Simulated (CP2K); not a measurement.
**GFN2-xTB run of SnSiNH7 (SMILES [SiH3][NH][SnH3])**

Aim: the vertical ionisation energy of SnSiNH7 at GFN2-xTB, from 2 runs. 

Program for the calculation: CP2K 2026.2.

1 further run of the same task is left out (set aside as unsound or not needed).

## (1) The structure to begin with

SnSiNH7 has 10 atoms, charge 0, and is taken as a singlet. As SMILES, `[SiH3][NH][SnH3]`. The shape comes from GFN2-xTB, which is rough for such elements, and wasn't checked as a minimum.

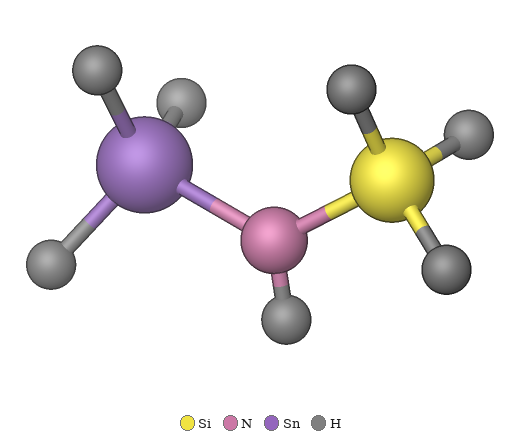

The structure, seen from a chosen angle (silicon yellow, nitrogen pink, tin purple, hydrogen grey).

## (2) Energy and gradient at GFN2-xTB

molecule.pdb

```
HETATM    1 Si   MOL A   1      -1.196   0.805  -0.857  1.00  0.00          SI
HETATM    2 N    MOL A   1      -0.318  -0.557  -0.252  1.00  0.00           N
HETATM    3 Sn   MOL A   1       1.335  -0.574   0.876  1.00  0.00          SN
HETATM    4 H    MOL A   1      -2.128   0.262  -1.841  1.00  0.00           H
HETATM    5 H    MOL A   1      -0.198   1.694  -1.441  1.00  0.00           H
HETATM    6 H    MOL A   1      -1.927   1.519   0.196  1.00  0.00           H
HETATM    7 H    MOL A   1      -0.884  -1.384  -0.147  1.00  0.00           H
HETATM    8 H    MOL A   1       1.805  -2.162   0.972  1.00  0.00           H
HETATM    9 H    MOL A   1       1.059   0.039   2.404  1.00  0.00           H
HETATM   10 H    MOL A   1       2.452   0.357   0.090  1.00  0.00           H
END
```

molecule.inp

```
&GLOBAL
  PROJECT molecule
  RUN_TYPE ENERGY_FORCE
  PRINT_LEVEL MEDIUM
&END GLOBAL
&FORCE_EVAL
  METHOD QUICKSTEP
  &DFT
    CHARGE 0
    MULTIPLICITY 1
    &QS
      METHOD XTB
      EPS_DEFAULT 1.0E-10
      &XTB
        GFN_TYPE TBLITE
        &TBLITE
          METHOD GFN2
        &END TBLITE
        CHECK_ATOMIC_CHARGES F
      &END XTB
    &END QS
    &POISSON
      PERIODIC NONE
      POISSON_SOLVER ANALYTIC
    &END POISSON
    &SCF
      SCF_GUESS ATOMIC
      EPS_SCF 1.0E-06
      MAX_SCF 150
      ADDED_MOS 2
      &DIAGONALIZATION
        ALGORITHM STANDARD
      &END DIAGONALIZATION
      &MIXING
        METHOD DIRECT_P_MIXING
        ALPHA 0.4
      &END MIXING
    &END SCF
    &PRINT
      &MOMENTS
        PERIODIC F
        REFERENCE COM
        MAX_MOMENT 1
      &END MOMENTS
      &MO ON
        ENERGIES T
        OCCUPATION_NUMBERS T
        NDIGITS 6
        &EACH
          QS_SCF 0
        &END EACH
        ADD_LAST NUMERIC
      &END MO
      &HIRSHFELD OFF
      &END HIRSHFELD
    &END PRINT
  &END DFT
  &SUBSYS
    &CELL
      ABC [angstrom] 20.6 19.9 20.2
      PERIODIC NONE
    &END CELL
    &TOPOLOGY
      COORD_FILE_NAME molecule.pdb
      COORD_FILE_FORMAT PDB
      CONN_FILE_FORMAT OFF
      &CENTER_COORDINATES
      &END CENTER_COORDINATES
    &END TOPOLOGY
  &END SUBSYS
  &PRINT
    &FORCES ON
    &END FORCES
  &END PRINT
&END FORCE_EVAL
```

Run with:

```
$ OMP_NUM_THREADS=1 cp2k.psmp -i molecule.inp -o molecule.out
```

Log:

```text
CP2K| version string:                                       CP2K version 2026.2
[...]
 GLOBAL| Method name                                                        CP2K
[...]
 GLOBAL| Run type                                                   ENERGY_FORCE
[...]
                             - Atoms:                                         10
[...]
                             - Spherical basis functions:                     29
[...]
 Number of electrons:                                                         20
[...]
  *** SCF run converged in    19 steps ***
[...]
  Fermi energy:                                                -0.22361253649506
[...]
 TB_DIPOLE| Moment [Debye]          0.68783681      -0.24561293       0.72089566
 TB_DIPOLE| Derivative [a.u.]       0.00000000       0.00000000       0.00000000
[...]
 ENERGY| Total FORCE_EVAL ( QS ) energy [hartree]            -10.306293464795454
 FORCES| Atomic forces [hartree/bohr]
 FORCES|   Atom     x               y               z               |f|
 FORCES|      1 -1.70004508E-04  1.77306687E-04  7.85581748E-05   2.57896453E-04
 FORCES|      2 -1.12965820E-04  3.68531293E-05 -8.77570262E-05   1.47718398E-04
 FORCES|      3 -6.09648873E-05  3.04608015E-04 -8.62271906E-05   3.22393996E-04
 FORCES|      4  2.78459210E-04  7.90190117E-06  1.97977904E-04   3.41756086E-04
 FORCES|      5 -2.42974474E-05 -2.07027839E-05 -5.22362724E-06   3.23459038E-05
 FORCES|      6  6.08055638E-05 -1.92153285E-04 -1.21914232E-04   2.35548895E-04
 FORCES|      7 -8.96401144E-05 -8.60638350E-05 -3.48725295E-05   1.29067529E-04
 FORCES|      8  5.02801930E-05 -1.73238351E-04  3.01356478E-05   1.82887346E-04
 FORCES|      9  9.51475303E-05  5.41603594E-05 -1.09682263E-04   1.54972888E-04
 FORCES|     10 -2.68197208E-05 -1.08671836E-04  1.39005143E-04   1.78469311E-04
 FORCES| Sum    -4.02103481E-17  1.21105383E-16  4.24736201E-17
 FORCES| Total atomic force                                       1.34489383E-16
[...]
```

Wall time 1.1 s (1 thread of Intel Xeon 6975P-C (Granite Rapids), shared host); peak memory 0.19 GiB.

## (3) The doublet cation

molecule.pdb is that of step 2.

mol.inp

```
&GLOBAL
  PROJECT mol
  RUN_TYPE ENERGY_FORCE
  PRINT_LEVEL MEDIUM
&END

&FORCE_EVAL
  METHOD QS
  &DFT
    CHARGE 1
    MULTIPLICITY 2
    UKS T
    &QS
      METHOD XTB
      EPS_DEFAULT 1.0E-10
      &XTB
        GFN_TYPE TBLITE
        &TBLITE
          METHOD GFN2
        &END
        CHECK_ATOMIC_CHARGES F
      &END
    &END
    &POISSON
      PERIODIC NONE
      POISSON_SOLVER ANALYTIC
    &END
    &SCF
      SCF_GUESS ATOMIC
      EPS_SCF 1.0E-06
      MAX_SCF 150
      ADDED_MOS 8
      &DIAGONALIZATION
        ALGORITHM STANDARD
      &END
      &MIXING
        METHOD DIRECT_P_MIXING
        ALPHA 0.4
      &END
      &SMEAR ON
        METHOD FERMI_DIRAC
        ELECTRONIC_TEMPERATURE [K] 300
      &END
    &END
    # extra output
    &PRINT
      &MOMENTS
        PERIODIC F
        REFERENCE COM
        MAX_MOMENT 1
      &END
      &MO ON
        ENERGIES T
        OCCUPATION_NUMBERS T
        NDIGITS 6
        &EACH
          QS_SCF 0
        &END
        ADD_LAST NUMERIC
      &END
      &HIRSHFELD OFF
      &END
    &END
  &END
  # structure
  &SUBSYS
    # box in angstrom
    &CELL
      ABC 20.6 19.9 20.2
      PERIODIC NONE
    &END
    &TOPOLOGY
      COORD_FILE_NAME molecule.pdb
      COORD_FILE_FORMAT PDB
      CONN_FILE_FORMAT OFF
      &CENTER_COORDINATES
      &END
    &END
  &END
  # extra output
  &PRINT
    &FORCES ON
    &END
  &END
&END
```

Run with:

```
$ OMP_NUM_THREADS=1 cp2k.psmp -i mol.inp > mol.out 2>&1
```

Log:

```text
CP2K| version string:                                       CP2K version 2026.2
[...]
 GLOBAL| Method name                                                        CP2K
[...]
 GLOBAL| Run type                                                   ENERGY_FORCE
[...]
                             - Atoms:                                         10
[...]
                             - Spherical basis functions:                     29
[...]
 Number of electrons:                                                         10
[...]
  *** SCF run converged in    25 steps ***
[...]
  Fermi energy:                                                -0.60117891471409
[...]
 TB_DIPOLE| Moment [Debye]         -4.06204795       2.25213117      -1.47419482
 TB_DIPOLE| Derivative [a.u.]       0.00000000       0.00000000       0.00000000
[...]
 ENERGY| Total FORCE_EVAL ( QS ) energy [hartree]             -9.816011772670901
 FORCES| Atomic forces [hartree/bohr]
 FORCES|   Atom     x               y               z               |f|
 FORCES|      1 -6.19756835E-04  3.29072603E-03 -2.20128990E-02   2.22661335E-02
 FORCES|      2 -1.63080239E-02  7.87911502E-03  6.56583898E-03   1.92650549E-02
 FORCES|      3  3.20248435E-02 -8.94566598E-03  8.40282547E-03   3.42961079E-02
 FORCES|      4 -2.87282334E-03 -2.14701507E-03  1.25840184E-03   3.80083712E-03
 FORCES|      5  3.04343872E-03  1.92228709E-03  2.57167549E-03   4.42393735E-03
 FORCES|      6 -1.95052060E-03 -2.68844854E-04  7.51931236E-03   7.77282873E-03
 FORCES|      7 -1.35530854E-03 -6.13912129E-03 -2.69258125E-03   6.83927374E-03
 FORCES|      8 -3.37933848E-03  4.12121212E-04 -6.82817657E-04   3.47217690E-03
 FORCES|      9 -5.72752451E-03  1.94606206E-03  3.90801738E-04   6.06171763E-03
 FORCES|     10 -2.85498601E-03  2.05033577E-03 -1.32055795E-03   3.75482293E-03
 FORCES| Sum     4.42354486E-17 -1.18394877E-16 -4.61870125E-17
 FORCES| Total atomic force                                       1.34563598E-16
[...]
```

Wall time 1.1 s (1 thread of Intel Xeon 6975P-C (Granite Rapids), shared host); peak memory 0.19 GiB.

## (4) What came out

Level: GFN2-xTB.

| quantity | value |
| --- | --- |
| singlet SnSiNH7: total energy | -10.30629 Eh |
| singlet SnSiNH7: dipole moment (from atomic charges alone) | 1.03 D |
| singlet SnSiNH7: HOMO energy | -10.26 eV |
| singlet SnSiNH7: LUMO energy | -5.19 eV |
| singlet SnSiNH7: HOMO–LUMO gap | 5.07 eV |
| singlet SnSiNH7: largest force on an atom | 0.018 eV/Å |
| doublet cation: total energy | -9.81601 Eh |
| doublet cation: HOMO energy (highest over α and β) | -16.55 eV |
| doublet cation: LUMO energy (lowest over α and β) | -16.17 eV |
| doublet cation: largest force on an atom | 1.764 eV/Å |
| vertical ionisation energy (to the doublet cation) | 13.341 eV |

What this shows: The vertical ionisation energy comes to 13.34 eV (308 kcal/mol). No empirical shift is applied, and without it xTB methods put this difference several eV too high. The dipole (singlet SnSiNH7) comes from point charges on the atoms alone, without atomic dipoles, so it is partial.
